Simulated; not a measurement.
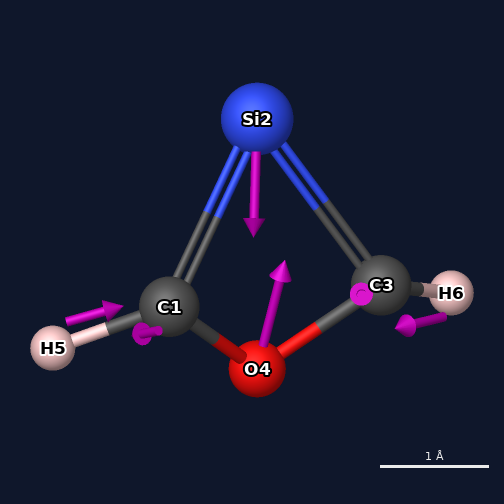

Arrows show the forces on the atoms, 0.3 Å of arrow for 1 eV/Å; forces under a tenth of the largest aren't drawn. Level of theory: PBE0-D4/def2-TZVPP.

> Which bond do the forces act along most?

C3–H6, now 1.178 Å: the forces pull its atoms together, so a first step downhill shortens it.

List the force components in the frame of the picture (x right, y up, z towards the viewer), in eV/Å.

| atom | Fx | Fy | Fz |
| --- | --- | --- | --- |
| C1 | −0.84 | −0.16 | −1.30 |
| Si2 | −0.08 | −2.68 | −0.02 |
| C3 | −0.03 | 0.05 | −1.59 |
| O4 | 0.68 | 2.66 | 1.00 |
| H5 | 1.79 | 0.50 | 0.11 |
| H6 | −1.51 | −0.37 | 1.79 |

Time and hardware: the PBE0-D4/def2-TZVPP run behind this (6 atoms in its input) took 1.7 s (wall time) on 4 threads (processor not recorded). The program was a development build.
